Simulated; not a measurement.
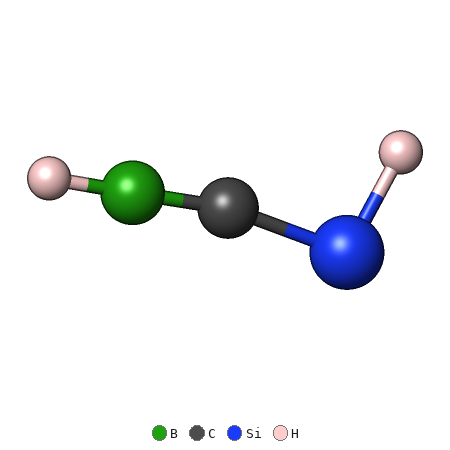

Starting geometry of the run.

Input file:

```yaml
crystal:
  periodic: [false, false, false]
  atoms:
    - {symbol: B, position_ang: [-0.264428, -1.079676, 2.152501]}
    - {symbol: C, position_ang: [-0.088925, -0.419874, 0.967520]}
    - {symbol: Si, position_ang: [-0.034292, 0.173801, -0.709956]}
    - {symbol: H, position_ang: [-0.407792, -1.648455, 3.198419]}
    - {symbol: H, position_ang: [0.745563, 1.538860, -0.516800]}
basis:
  gaussian: {orbitals: def2-TZVPD}
total_charge: -1
hamiltonian: {xc: pbe0, dispersion: d4}
relax: {f_tol: 0.005, max_steps: 200}
```

It was started with:

```sh
dft run in.yaml --threads 2 --pin off --events-out ev --progress --plain --max-ram 4352MiB
```

Result (its end):

```
mean field -9616.32043905 eV, -353.3932579591 hartree, gradient 2.4e-5 eV, S^2 0.000000; 1 other end points of the search recorded, 0 dependent functions left out
the calculation of the forces begins
reference -9616.32047143 eV, -353.3932591489 hartree; 14, 14 occupied and 121, 121 virtual orbitals, 737 factors
Total energy: -9616.42365432 eV, -353.3970510501 hartree
Atom 0 at    -0.261909    -1.072042     2.134721 Å, force     0.000846     0.001888    -0.001027 eV/Å
Atom 1 at    -0.096896    -0.428466     0.960790 Å, force    -0.000682    -0.001667     0.000626 eV/Å
Atom 2 at    -0.031695     0.171266    -0.689424 Å, force    -0.000621    -0.001061     0.000103 eV/Å
Atom 3 at    -0.396720    -1.621341     3.174239 Å, force    -0.000230    -0.000329    -0.000078 eV/Å
Atom 4 at     0.737346     1.515239    -0.488643 Å, force     0.000687     0.001169     0.000376 eV/Å
Dipole moment:     0.022435     0.031845     0.030878 e Å
```

Time and hardware: the PBE0-D4/def2-TZVPD run behind this (5 atoms in its input) needed 13 s on 2 threads of Arm Neoverse V1. The host was shared, and the program was a development build.
